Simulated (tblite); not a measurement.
# Saddle-point search of C$_{4}$H$_{9}$N

- system: C$_{4}$H$_{9}$N (cyclopropylmethylamine)
- method: GFN2-xTB saddle search (eigenvector following) and harmonic vibrations, gas phase (tblite 0.8.0)

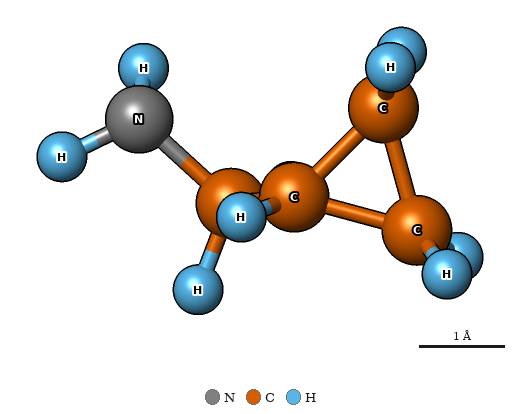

The structure as given in the input (ball-and-stick view, seen at a tilt). Bond lengths as drawn: C–C 1.50 to 1.52 Å, C–H 1.08 to 1.10 Å, C–N 1.46 Å and H–N 1.01 Å.

Input
```
{"job": {"xc": "GFN2-xTB", "basis": "xTB", "kind": "saddle"}, "charge": 0, "multiplicity": 1}
N      2.013531     0.124710     0.421928
C      0.836739    -0.701102     0.146148
C     -0.202977     0.120814    -0.588252
C     -1.657449    -0.210748    -0.449291
C     -1.106589     1.025941     0.191891
H      2.259550     0.108947     1.402262
H      2.819153    -0.184556    -0.105479
H      1.096053    -1.577559    -0.462730
H      0.399198    -1.066726     1.080070
H      0.138120     0.477575    -1.551477
H     -2.296080    -0.103625    -1.312884
H     -1.932154    -1.036659     0.190064
H     -1.001907     1.037663     1.265804
H     -1.365187     1.985325    -0.228054
```

The first line tells a small driver script what to run in tblite; the rest is the geometry in Å.

Launch command:
```bash
OMP_NUM_THREADS=1 python <driver script> task.json out
```

The program's output
```
step      E/eV     max force
  0    -436.14878   0.0432
  1    -436.14762   0.1593
  2    -436.14785   0.0297
  3    -436.14795   0.0648
  4    -436.14763   0.0179
  5    -436.14785   0.0119
  6    -436.14837   0.0101
  7    -436.14848   0.0112
  8    -436.14849   0.0000
lowest wavenumbers (cm-1): -271.7 76.3 231.3 352.1 457.7 792.8
```

Trajectory as extended XYZ (Å, eV, eV/Å), 8 of the 9 frames kept, from step=0 to step=8
```
14
Properties=species:S:1:pos:R:3:forces:R:3 step=0 energy=-436.14878
N     2.0135    0.1247    0.4219    0.0120  -0.0330   0.0120
C     0.8367   -0.7011    0.1461    0.0000   0.0000   0.0060
C    -0.2030    0.1208   -0.5883    0.0040   0.0040   0.0030
C    -1.6574   -0.2107   -0.4493    0.0020  -0.0010  -0.0020
C    -1.1066    1.0259    0.1919   -0.0040   0.0030  -0.0010
H     2.2596    0.1089    1.4023    0.0060  -0.0060   0.0100
H     2.8192   -0.1846   -0.1055   -0.0070   0.0270  -0.0330
H     1.0961   -1.5776   -0.4627   -0.0070  -0.0020   0.0060
H     0.3992   -1.0667    1.0801   -0.0060   0.0070   0.0050
H     0.1381    0.4776   -1.5515    0.0030   0.0030   0.0030
H    -2.2961   -0.1036   -1.3129    0.0040  -0.0030  -0.0030
H    -1.9322   -1.0367    0.1901    0.0040  -0.0010  -0.0020
H    -1.0019    1.0377    1.2658   -0.0050   0.0020  -0.0020
H    -1.3652    1.9853   -0.2281   -0.0050   0.0010  -0.0040
14
Properties=species:S:1:pos:R:3:forces:R:3 step=1 energy=-436.14762
N     2.0454    0.1064    0.3774    0.0740  -0.0780   0.0530
C     0.8364   -0.6918    0.1590    0.0270   0.0020   0.0020
C    -0.1996    0.1391   -0.5712   -0.0090   0.0070   0.0030
C    -1.6522   -0.2138   -0.4657    0.0140   0.0120   0.0050
C    -1.1297    1.0203    0.2055   -0.0010  -0.0160  -0.0050
H     2.2751    0.1748    1.3630   -0.0030  -0.0190  -0.1530
H     2.8455   -0.2808   -0.1123   -0.1130   0.0630   0.0930
H     1.0573   -1.5871   -0.4379   -0.0030   0.0230   0.0200
H     0.4114   -1.0273    1.1113    0.0140   0.0070  -0.0150
H     0.1563    0.5161   -1.5216   -0.0060  -0.0030   0.0120
H    -2.2759   -0.1024   -1.3398    0.0050   0.0010   0.0040
H    -1.9268   -1.0535    0.1558    0.0050   0.0060  -0.0050
H    -1.0499    1.0175    1.2822   -0.0010  -0.0020  -0.0140
H    -1.3932    1.9824   -0.2057   -0.0020  -0.0020  -0.0010
14
Properties=species:S:1:pos:R:3:forces:R:3 step=2 energy=-436.14785
N     2.0230    0.1172    0.4071    0.0060  -0.0040   0.0080
C     0.8375   -0.6997    0.1462   -0.0060   0.0010   0.0030
C    -0.2024    0.1263   -0.5839    0.0050   0.0010   0.0010
C    -1.6559   -0.2113   -0.4517   -0.0020  -0.0040  -0.0030
C    -1.1122    1.0251    0.1961   -0.0020   0.0050   0.0010
H     2.2533    0.1408    1.3908    0.0050  -0.0030   0.0130
H     2.8317   -0.2213   -0.0960    0.0060   0.0080  -0.0280
H     1.0867   -1.5777   -0.4635   -0.0030  -0.0070   0.0000
H     0.4040   -1.0621    1.0835   -0.0070   0.0030   0.0080
H     0.1411    0.4887   -1.5440    0.0040   0.0030   0.0000
H    -2.2921   -0.1039   -1.3170    0.0010  -0.0020  -0.0040
H    -1.9287   -1.0406    0.1839    0.0010  -0.0020  -0.0010
H    -1.0132    1.0338    1.2705   -0.0040   0.0010   0.0030
H    -1.3730    1.9847   -0.2221   -0.0030   0.0010  -0.0010
14
Properties=species:S:1:pos:R:3:forces:R:3 step=3 energy=-436.14795
N     2.0406    0.1072    0.3820    0.0340  -0.0310   0.0210
C     0.8373   -0.6946    0.1532    0.0090   0.0020   0.0010
C    -0.2005    0.1362   -0.5745   -0.0030   0.0030   0.0020
C    -1.6531   -0.2129   -0.4609    0.0050   0.0040   0.0010
C    -1.1248    1.0218    0.2039   -0.0010  -0.0060  -0.0010
H     2.2615    0.1792    1.3672    0.0010  -0.0070  -0.0640
H     2.8459   -0.2755   -0.0978   -0.0470   0.0250   0.0370
H     1.0655   -1.5830   -0.4498   -0.0020   0.0060   0.0080
H     0.4109   -1.0405    1.1008    0.0040   0.0040  -0.0030
H     0.1512    0.5098   -1.5275   -0.0010   0.0000   0.0050
H    -2.2809   -0.1028   -1.3319    0.0020   0.0000   0.0000
H    -1.9261   -1.0500    0.1646    0.0020   0.0020  -0.0030
H    -1.0394    1.0221    1.2798   -0.0020  -0.0010  -0.0040
H    -1.3881    1.9830   -0.2092   -0.0010  -0.0010   0.0000
14
Properties=species:S:1:pos:R:3:forces:R:3 step=5 energy=-436.14785
N     2.0374    0.1080    0.3850    0.0080  -0.0080  -0.0020
C     0.8380   -0.6965    0.1492    0.0010   0.0010   0.0010
C    -0.2011    0.1342   -0.5767    0.0000   0.0010   0.0010
C    -1.6537   -0.2123   -0.4576    0.0010   0.0010  -0.0010
C    -1.1214    1.0227    0.2029   -0.0010  -0.0010   0.0000
H     2.2522    0.1824    1.3700    0.0030   0.0000  -0.0090
H     2.8464   -0.2722   -0.0878   -0.0100   0.0040   0.0050
H     1.0712   -1.5803   -0.4580   -0.0020   0.0000   0.0030
H     0.4105   -1.0495    1.0937    0.0000   0.0030   0.0020
H     0.1477    0.5056   -1.5316    0.0010   0.0010   0.0020
H    -2.2844   -0.1031   -1.3267    0.0010   0.0000  -0.0010
H    -1.9258   -1.0476    0.1706    0.0000   0.0000  -0.0020
H    -1.0323    1.0251    1.2783   -0.0020  -0.0010   0.0000
H    -1.3845    1.9835   -0.2115   -0.0010   0.0000   0.0010
14
Properties=species:S:1:pos:R:3:forces:R:3 step=6 energy=-436.14837
N     2.0493    0.1012    0.3695   -0.0020  -0.0090   0.0000
C     0.8366   -0.6908    0.1605    0.0060  -0.0020   0.0030
C    -0.1991    0.1421   -0.5681   -0.0040   0.0010   0.0010
C    -1.6509   -0.2139   -0.4679    0.0040   0.0030   0.0010
C    -1.1331    1.0193    0.2078    0.0000  -0.0050  -0.0010
H     2.2765    0.1899    1.3506    0.0000  -0.0020  -0.0090
H     2.8476   -0.2977   -0.1059   -0.0080   0.0020   0.0050
H     1.0515   -1.5874   -0.4351   -0.0020   0.0070   0.0070
H     0.4146   -1.0231    1.1152    0.0050   0.0030  -0.0060
H     0.1587    0.5222   -1.5163   -0.0010   0.0000   0.0030
H    -2.2723   -0.1018   -1.3433    0.0020   0.0000   0.0010
H    -1.9249   -1.0557    0.1508    0.0010   0.0010  -0.0020
H    -1.0570    1.0140    1.2844   -0.0010  -0.0010  -0.0040
H    -1.3976    1.9816   -0.2022   -0.0010  -0.0010   0.0000
14
Properties=species:S:1:pos:R:3:forces:R:3 step=7 energy=-436.14848
N     2.0569    0.0968    0.3596   -0.0020  -0.0090   0.0000
C     0.8358   -0.6867    0.1680    0.0060  -0.0030   0.0030
C    -0.1978    0.1473   -0.5624   -0.0040   0.0010   0.0010
C    -1.6489   -0.2149   -0.4746    0.0040   0.0040   0.0010
C    -1.1409    1.0171    0.2108    0.0000  -0.0050  -0.0010
H     2.2928    0.1934    1.3378   -0.0010  -0.0020  -0.0080
H     2.8478   -0.3142   -0.1180   -0.0090   0.0030   0.0060
H     1.0387   -1.5915   -0.4197   -0.0010   0.0080   0.0060
H     0.4178   -1.0055    1.1291    0.0050   0.0020  -0.0070
H     0.1657    0.5330   -1.5061   -0.0020  -0.0010   0.0030
H    -2.2642   -0.1011   -1.3541    0.0010   0.0000   0.0020
H    -1.9239   -1.0608    0.1379    0.0010   0.0020  -0.0010
H    -1.0732    1.0067    1.2880    0.0000  -0.0010  -0.0040
H    -1.4065    1.9803   -0.1964    0.0000  -0.0010   0.0000
14
Properties=species:S:1:pos:R:3:forces:R:3 step=8 energy=-436.14849
N     2.0572    0.0963    0.3589    0.0000   0.0000   0.0000
C     0.8358   -0.6864    0.1686    0.0000   0.0000   0.0000
C    -0.1977    0.1477   -0.5620    0.0000   0.0000   0.0000
C    -1.6486   -0.2149   -0.4751    0.0000   0.0000   0.0000
C    -1.1415    1.0169    0.2109    0.0000   0.0000   0.0000
H     2.2938    0.1934    1.3367    0.0000   0.0000   0.0000
H     2.8475   -0.3155   -0.1186    0.0000   0.0000   0.0000
H     1.0379   -1.5914   -0.4184    0.0000   0.0000   0.0000
H     0.4184   -1.0042    1.1299    0.0000   0.0000   0.0000
H     0.1660    0.5338   -1.5053    0.0000   0.0000   0.0000
H    -2.2636   -0.1010   -1.3547    0.0000   0.0000   0.0000
H    -1.9236   -1.0611    0.1371    0.0000   0.0000   0.0000
H    -1.0743    1.0061    1.2880    0.0000   0.0000   0.0000
H    -1.4072    1.9801   -0.1961    0.0000   0.0000   0.0000
```

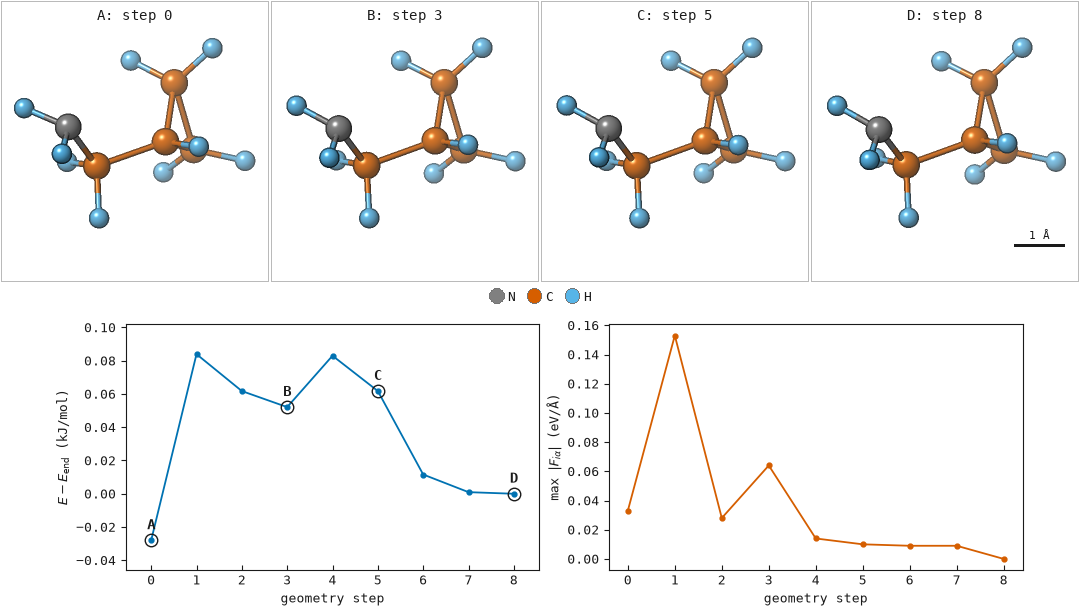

Frames of the saddle-point search (ball-and-stick view, seen at a tilt) above the curves, on which the letters mark them (steps are counted from 0).

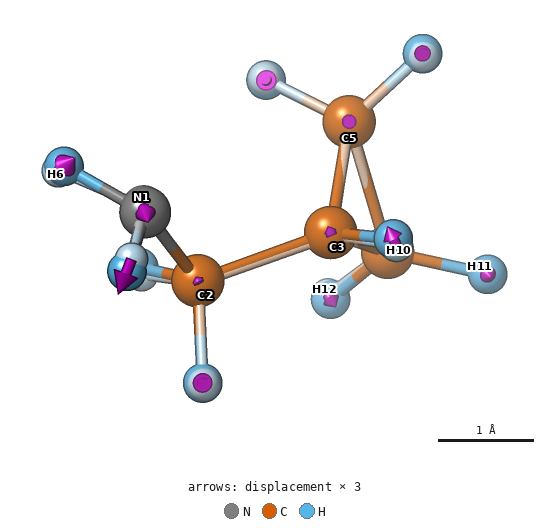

Start (faint) and end (solid) with the displacements as pink arrows, magnified 3 times (ball-and-stick view, seen at a tilt). The two geometries are laid on each other by the best rigid fit. H7 moves most after the best rigid fit: 0.13 Å. Largest moves by element: H 0.13 Å, N 0.08 Å, C 0.04 Å. After 8 geometry steps the energy has risen by 0.03 kJ/mol. The largest force component goes from 0.033 to under 0.0001 eV/Å. (Atoms are counted from 1 in the order of the input.)

Summary

```json
{"quantity": "outcome", "value": "converged"}
{"quantity": "total energy", "value": "−436.1485 eV"}
{"quantity": "point group", "value": "C1"}
{"quantity": "hardware", "value": "1 CPU thread, shared host"}
{"quantity": "wall time", "value": "3.1 s"}
{"quantity": "peak memory", "value": "0.19 GiB"}
```

Hardware: one thread of AMD EPYC. The machine was shared with other jobs.
